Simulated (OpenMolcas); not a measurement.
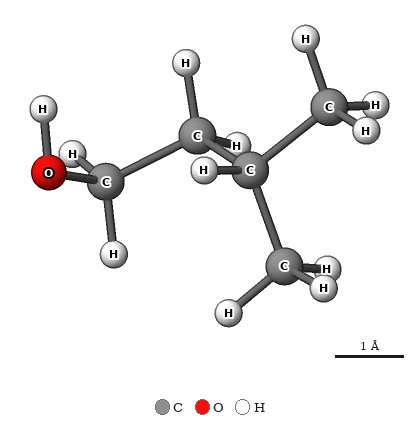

**Figure 1.** The structure as given in the input (ball-and-stick view, seen at a tilt).

## Single-point calculation, with input and output: C5H12O (part 1 of 2)

The run: single-point calculation of C5H12O (3-methyl-1-butanol), SMILES CC(C)CCO. Method and program: HF/ANO-S-VDZP, RHF (OpenMolcas 26.06).

The geometry comes from this level: GFN2-xTB.

## What the program printed
```
--- Start Module: gateway ---

                                              &GATEWAY

                       available to each process: 1.9 GB of memory, 1 thread

++    Symmetry information:
      ---------------------

                    Character Table for C1

                             E
                    a        1  x, y, xy, Rz, z, xz, Ry, yz, Rx, I
--

++    Basis set information:
      ----------------------

      Basis set label: C.ANO-S...3S2P1D.

      Electronic valence basis set:
      ------------------
      Associated Effective Charge   6.000000 au
      Associated Actual Charge      6.000000 au
      Nuclear Model: Point charge

      Shell  nPrim  nBasis  Cartesian Spherical Contaminant
         s      10       3        X
         p       6       2        X
         d       3       1                 X

      Basis set label: O.ANO-S...3S2P1D.

      Electronic valence basis set:
      ------------------
      Associated Effective Charge   8.000000 au
      Associated Actual Charge      8.000000 au
      Nuclear Model: Point charge

      Shell  nPrim  nBasis  Cartesian Spherical Contaminant
         s      10       3        X
         p       6       2        X
         d       3       1                 X

      Basis set label: H.ANO-S...2S1P.

      Electronic valence basis set:
      ------------------
      Associated Effective Charge   1.000000 au
      Associated Actual Charge      1.000000 au
      Nuclear Model: Point charge

      Shell  nPrim  nBasis  Cartesian Spherical Contaminant
         s       7       2        X
         p       3       1        X
--

++    Molecular structure info:
      -------------------------

                    ************************************************
                    **** Cartesian Coordinates / bohr, angstrom ****
                    ************************************************

     Center  Label                x              y              z                     x              y              z
        1      C1               1.216266      -1.496153       3.259267              0.643620      -0.791730       1.724730
        2      C2              -0.337335      -0.405781       1.084911             -0.178510      -0.214730       0.574110
        3      C3              -2.150641      -2.405300       0.067917             -1.138070      -1.272830       0.035940
        4      C4               1.424967       0.585758      -0.990576              0.754060       0.309970      -0.524190
        5      C5               0.078272       2.232560      -2.949050              0.041420       1.181420      -1.560570
        6      O6              -1.141716       4.341343      -1.878766             -0.604170       2.297340      -0.994200
        7      H7              -0.017839      -2.174810       4.755647             -0.009440      -1.150860       2.516580
        8      H8               2.360287      -3.072770       2.599299              1.249010      -1.626040       1.375490
        9      H9               2.471025      -0.074493       4.054766              1.307610      -0.039420       2.145690
       10      H10             -1.452425       1.187050       1.795712             -0.768590       0.628160       0.950250
       11      H11             -3.382118      -1.616188      -1.372905             -1.789740      -0.855250      -0.726510
       12      H12             -1.105036      -3.977477      -0.748388             -0.584760      -2.104790      -0.396030
       13      H13             -3.331115      -3.130407       1.586217             -1.762750      -1.656540       0.839390
       14      H14              2.317862      -0.998002      -1.965372              1.226560      -0.528120      -1.040030
       15      H15              2.924162       1.710486      -0.114650              1.547400       0.905150      -0.060670
       16      H16              1.456299       2.850009      -4.381141              0.770640       1.508160      -2.318400
       17      H17             -1.406542       1.169514      -3.907632             -0.744310       0.618880      -2.067830
       18      H18              0.075608       5.274660      -0.895239              0.040010       2.791230      -0.473740

                    *************************************************
                    **** InterNuclear Distances / bohr, angstrom ****
                    *************************************************

     Atom centers         bohr        angstrom
   18 H18       6 O6      1.822164        0.964248
   11 H11       3 C3      2.053096        1.086451
    7 H7        1 C1      2.054931        1.087423
   13 H13       3 C3      2.055367        1.087654
    9 H9        1 C1      2.056297        1.088145
    8 H8        1 C1      2.056712        1.088365
   12 H12       3 C3      2.057032        1.088535
   17 H17       5 C5      2.062431        1.091392
   14 H14       4 C4      2.062956        1.091669
   15 H15       4 C4      2.068778        1.094750
   10 H10       2 C2      2.070211        1.095509
   16 H16       5 C5      2.081126        1.101284
    6 O6        5 C5      2.660986        1.408133
    3 C3        2 C2      2.884516        1.526420
    2 C2        1 C1      2.886245        1.527335
    5 C5        4 C4      2.891568        1.530152
    4 C4        2 C2      2.897672        1.533382
   13 H13      11 H11     3.324434        1.759215
    9 H9        7 H7      3.331217        1.762804
    8 H8        7 H7      3.333414        1.763967
    9 H9        8 H8      3.334713        1.764654
   13 H13      12 H12     3.335166        1.764894
   15 H15      14 H14     3.335967        1.765318
   12 H12      11 H11     3.339282        1.767072
   17 H17      16 H16     3.353227        1.774451
   18 H18       5 C5      3.670493        1.942341
   17 H17       6 O6      3.774511        1.997385
   16 H16       6 O6      3.903286        2.065530
   10 H10       3 C3      4.046945        2.141551
   10 H10       4 C4      4.050226        2.143287
   15 H15       5 C5      4.050367        2.143362
   14 H14       5 C5      4.052150        2.144305
   10 H10       1 C1      4.057521        2.147148
   15 H15       2 C2      4.068770        2.153101
   16 H16       4 C4      4.077223        2.157574
   13 H13       2 C2      4.078923        2.158473
    8 H8        2 C2      4.084528        2.161439
   14 H14       2 C2      4.087178        2.162841
    7 H7        2 C2      4.087279        2.162895
   12 H12       2 C2      4.087464        2.162993
   11 H11       2 C2      4.095931        2.167473
    9 H9        2 C2      4.100815        2.170058
   17 H17       4 C4      4.106998        2.173330
   17 H17      11 H11     4.252985        2.250583
   18 H18      16 H16     4.465059        2.362808
   15 H15       9 H9      4.558016        2.411998
   16 H16      14 H14     4.624438        2.447147
   18 H18      15 H15     4.628922        2.449520
    6 O6        4 C4      4.634777        2.452619
   11 H11      10 H10     4.649946        2.460646
   16 H16      15 H15     4.653610        2.462584
   13 H13       7 H7      4.683615        2.478462
   14 H14      12 H12     4.698356        2.486263
   10 H10       9 H9      4.699816        2.487036
   10 H10       7 H7      4.703335        2.488897
   13 H13      10 H10     4.713152        2.494093
   17 H17      14 H14     4.726700        2.501262
    3 C3        1 C1      4.727296        2.501577
    4 C4        1 C1      4.736990        2.506707
    4 C4        3 C3      4.780356        2.529656
   15 H15      10 H10     4.803955        2.542143
    5 C5        2 C2      4.838017        2.560168
   10 H10       6 O6      4.852617        2.567894
   18 H18       4 C4      4.880129        2.582453
   12 H12       8 H8      4.902445        2.594262
   15 H15       1 C1      4.958100        2.623714
   14 H14       8 H8      5.014248        2.653426
   10 H10       5 C5      5.094006        2.695632
   14 H14       3 C3      5.107080        2.702551
   13 H13       1 C1      5.113565        2.705982
   18 H18      10 H10     5.126856        2.713016
   15 H15       6 O6      5.154113        2.727439
    7 H7        3 C3      5.155267        2.728050
    9 H9        4 C4      5.194771        2.748954
    8 H8        4 C4      5.210265        2.757153
    8 H8        3 C3      5.215542        2.759946
   12 H12       4 C4      5.223283        2.764042
   12 H12       1 C1      5.254209        2.780408
   11 H11       4 C4      5.301209        2.805279
   18 H18      17 H17     5.303161        2.806312
   17 H17       2 C2      5.343243        2.827522
   14 H14       1 C1      5.362698        2.837817
   17 H17       3 C3      5.397960        2.856477
   11 H11       5 C5      5.410305        2.863010
   15 H15       8 H8      5.528382        2.925494
    6 O6        2 C2      5.653812        2.991869
--

            Nuclear Potential Energy            259.36117838 au

--- Stop Module: gateway /rc=_RC_ALL_IS_WELL_ ---

--- Start Module: seward ---

                                              &SEWARD

                       available to each process: 1.9 GB of memory, 1 thread

               SEWARD will generate:
                  Multipole Moment integrals up to order  2
                  Kinetic Energy integrals
                  Nuclear Attraction integrals (point charge)
                  One-Electron Hamiltonian integrals
                  Velocity integrals
                  Orbital angular momentum around ( -0.1654   0.5528  -0.2607 )
                  Velocity quadrupole around ( -0.1654   0.5528  -0.2607 )
                  Two-Electron Repulsion integrals

                   Integrals are discarded if absolute value <: 1.00E-14
                   Integral cutoff threshold is set to       <: 1.00E-16

            Nuclear Potential Energy            259.36117838 au

      Basis set specifications :
      Symmetry species         a
      Basis functions          144

--- Stop Module: seward /rc=_RC_ALL_IS_WELL_ ---
--- Module seward spent 34 seconds ---

--- Start Module: scf ---

                                                &SCF

                       available to each process: 1.9 GB of memory, 1 thread

++    Input section:
      --------------

      Header of the integral files:

      Cartesian coordinates in angstrom:
      -----------------------------------------------------
      No.  Label        X            Y            Z
      -----------------------------------------------------
       1   C1         0.64362000  -0.79173000   1.72473000
       2   C2        -0.17851000  -0.21473000   0.57411000
       3   C3        -1.13807000  -1.27283000   0.03594000
       4   C4         0.75406000   0.30997000  -0.52419000
       5   C5         0.04142000   1.18142000  -1.56057000
       6   O6        -0.60417000   2.29734000  -0.99420000
       7   H7        -0.00944000  -1.15086000   2.51658000
       8   H8         1.24901000  -1.62604000   1.37549000
       9   H9         1.30761000  -0.03942000   2.14569000
      10   H10       -0.76859000   0.62816000   0.95025000
      11   H11       -1.78974000  -0.85525000  -0.72651000
      12   H12       -0.58476000  -2.10479000  -0.39603000
      13   H13       -1.76275000  -1.65654000   0.83939000
      14   H14        1.22656000  -0.52812000  -1.04003000
      15   H15        1.54740000   0.90515000  -0.06067000
      16   H16        0.77064000   1.50816000  -2.31840000
      17   H17       -0.74431000   0.61888000  -2.06783000
      18   H18        0.04001000   2.79123000  -0.47374000
      -----------------------------------------------------
      Nuclear repulsion energy =  259.36117838
--

++    Orbital specifications:
      -----------------------
```

Timing: the OpenMolcas run behind this (18 atoms in its input) took 57 s on one thread of Arm Neoverse V1. Command: `pymolcas job.inp > job.log`. The host was shared with other jobs, which can slow a run.
